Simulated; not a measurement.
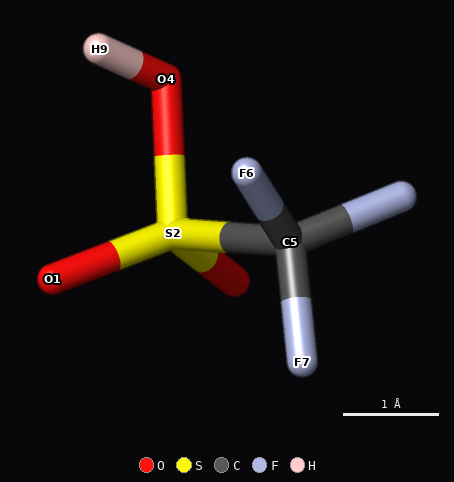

Figure 1. The structure (stick view, seen at a tilt; atoms are numbered from 1 in the order of the input). Bond lengths as drawn: C–F 1.32 to 1.33 Å, C–S 1.87 Å, H–O 0.97 Å and O–S 1.44 to 1.63 Å.

**CHF$_{3}$O$_{3}$S: single-point calculation**

The run: single-point calculation of CHF$_{3}$O$_{3}$S, SMILES O=S(=O)(O)C(F)(F)F. Method and program: MP2/def2-SVP, RHF.

The geometry was optimised with r2SCAN/def2-SVP.

## The input
```yaml
crystal:
  periodic: [false, false, false]
  atoms:
    - {symbol: O, position_ang: [1.506253, -0.595318, 0.982912]}
    - {symbol: S, position_ang: [0.310169, -0.796530, 0.182499]}
    - {symbol: O, position_ang: [0.113762, -1.878439, -0.753730]}
    - {symbol: O, position_ang: [-0.993595, -0.766037, 1.155315]}
    - {symbol: C, position_ang: [0.001106, 0.800975, -0.730846]}
    - {symbol: F, position_ang: [-0.120818, 1.785463, 0.158281]}
    - {symbol: F, position_ang: [1.032083, 1.045473, -1.524723]}
    - {symbol: F, position_ang: [-1.107413, 0.710641, -1.446659]}
    - {symbol: H, position_ang: [-0.741556, -0.306217, 1.976950]}
basis:
  gaussian:
    orbitals: def2-SVP
magnetization:
  spin_polarized: false
correlation:
  method: mp2
  frozen_orbitals: {C: 1, F: 1, H: 0, O: 1, S: 5}
```

Hardware: 8 threads of Arm Neoverse V2, 24 GiB of memory available, shared host.

Launch command:
```bash
dft run run.yaml --threads 8 --pin off --max-ram 17400MiB --events-out events.jsonl --progress --plain --runs-dir runs
```

## The program's output
```
Functional definition: HF
  name "HF"
  exchange = exact_x
  correlation = 0
1131 factors; integrals over basis functions are off by at most 9.7e-4 eV
mean field evaluation 1: about -26063.4805 eV, gradient 7.4e1 eV
mean field evaluation 2: about -26063.6474 eV, gradient 7.4e1 eV
mean field evaluation 4: about -26073.4598 eV, gradient 5.1e0 eV
mean field evaluation 8: about -26073.5414 eV, gradient 5.8e-1 eV
mean field -26073.54230072 eV, -958.1850062698 hartree, gradient 1.5e-6 eV, S^2 0.000000; 0 other end points of the search recorded, 0 dependent functions left out
12 core orbitals not correlated: weight in the atoms' cores, before any rotation towards them, 1.000 or more for the frozen orbitals, at most 0.000 for the correlated occupied ones
reference -26073.54230072 eV, -958.1850062698 hartree; 25, 25 occupied and 84, 84 virtual orbitals, 1131 factors
second order -37.69742502 eV of doubles, -0.00000000 eV of singles
Total energy: -26111.23972574 eV, -959.5703610870 hartree
```

## Key numbers

```csv
quantity,value
outcome,converged
total energy,−959.570361 hartree
SCF energy,−958.185006 hartree
MP2 energy,−959.570361 hartree
correlation energy,−1.385355 hartree
basis functions,121
SCF solution under orbital rotations,stable
wall time,0.62 s (CPU time 3.9 s)
peak memory,0.25 GiB
```
